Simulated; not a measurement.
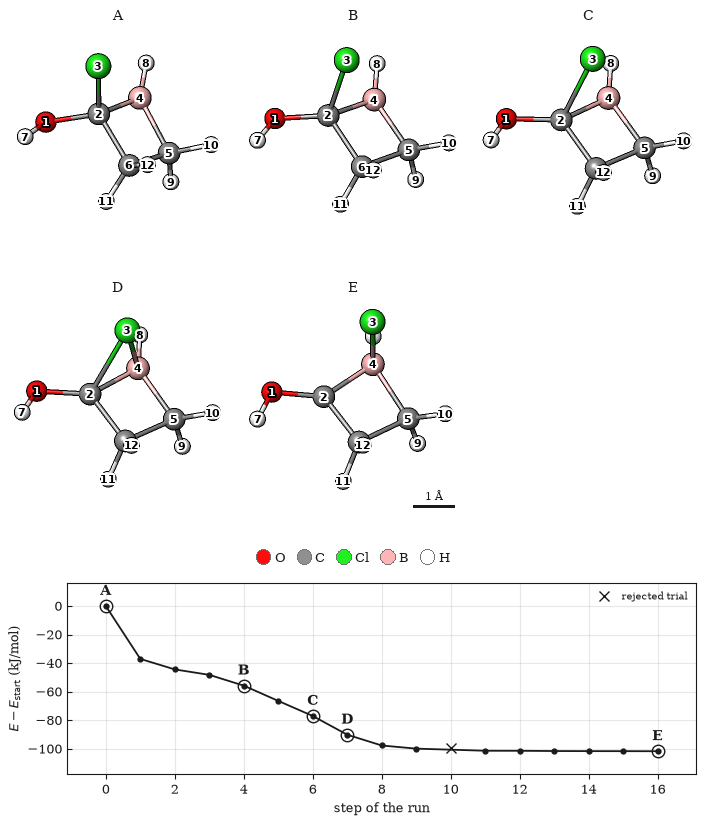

Frames of a relaxation of C₃H₆BClO (coarse preliminary run), marked on the history of the run. A ball-and-stick model, seen at a tilt.

The start comes from a force field.

The calculation used an electronic-structure code, RKS PBE-D4/def2-SVP.

Input
```yaml
crystal:
  periodic: [false, false, false]
  atoms:
    - {symbol: O, position_ang: [0.205600, -1.698600, -1.007500]}
    - {symbol: C, position_ang: [0.374900, -0.755600, 0.030300]}
    - {symbol: Cl, position_ang: [1.659700, -1.281600, 1.108000]}
    - {symbol: B, position_ang: [-0.906500, -0.443600, 0.831900]}
    - {symbol: C, position_ang: [-0.754400, 1.037500, 0.271500]}
    - {symbol: C, position_ang: [0.508300, 0.692300, -0.439300]}
    - {symbol: H, position_ang: [1.041200, -1.717400, -1.510800]}
    - {symbol: H, position_ang: [-1.721900, -1.026600, 1.491300]}
    - {symbol: H, position_ang: [-1.566800, 1.376600, -0.356100]}
    - {symbol: H, position_ang: [-0.579200, 1.765200, 1.141600]}
    - {symbol: H, position_ang: [0.397600, 0.789500, -1.519400]}
    - {symbol: H, position_ang: [1.418500, 1.206900, -0.007600]}
basis:
  gaussian: {orbitals: def2-SVP}
hamiltonian: {xc: pbe, dispersion: d4}
relax: {f_tol: 0.03, max_steps: 200}
```

Run as
```bash
dft run in.yaml --threads 4 --pin off --events-out ev --progress --plain --max-ram 10444MiB
```

### What happens along the run?

The largest move after the best rigid fit is that of Cl3, 1.20 Å. By element the largest moves are Cl 1.20 Å, H 0.53 Å, C 0.45 Å, O 0.40 Å, B 0.23 Å. Some distances before and after: Cl3–B4 2.714 → 1.955 Å, C2–Cl3 1.758 → 2.434 Å, O1–Cl3 2.601 → 3.177 Å, O1–C2 1.412 → 1.303 Å. New bonds form, among them: Cl3–B4 (2.71 → 1.96 Å). Bonds break, among them: C2–Cl3 (1.76 → 2.43 Å). Bond angles that change, for instance: O1–C2–B4 114.7° → 138.5°, O1–C2–C6 114.7° → 127.9°, C2–B4–H8 138.7° → 128.6°. Over 15 accepted moves (16 points after the start) the energy falls by 101.7 kJ/mol. The largest force component goes from 2.7 to 0.03 eV/Å. The line search rejected the trial step at point 10 of the run, counted from 0. From step 0 to 4: Cl3 moves most (0.37 Å), energy −55.8 kJ/mol. From step 4 to 6: Cl3 moves most (0.39 Å), energy −21.2 kJ/mol. From step 6 to 7: Cl3 moves most (0.19 Å), energy −13.1 kJ/mol. From step 7 to 16: Cl3 moves most (0.35 Å), energy −11.6 kJ/mol.

The run behind this (12 atoms in its input) needed 28 s on 4 threads of Arm Neoverse V1. The host was shared with other jobs. The program was a development build.
